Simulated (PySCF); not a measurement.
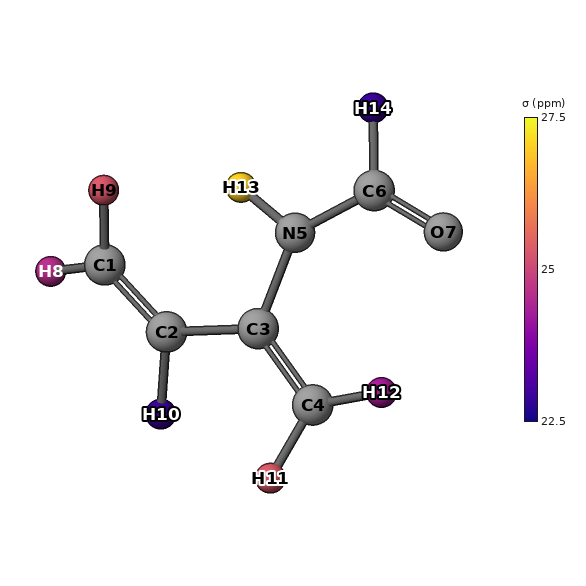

Atoms are coloured by their isotropic NMR shieldings (H only, the others grey). Geometry: a distorted geometry made from a computed GFN2-xTB structure, not a minimum. Properties computed with GIAO PBE0/pcSseg-1 NMR shielding, non-relativistic, gas phase (PySCF 2.14.0).

List the isotropic NMR shieldings of the H atoms.

| atom | σ (ppm) |
| --- | --- |
| H8 | 24.60 |
| H9 | 25.30 |
| H10 | 22.95 |
| H11 | 25.34 |
| H12 | 24.33 |
| H13 | 27.01 |
| H14 | 22.94 |

Timing: the PBE0/pcSseg-1 NMR shielding run behind this (14 atoms in its input) took 24 s of wall time on one thread (processor not recorded).
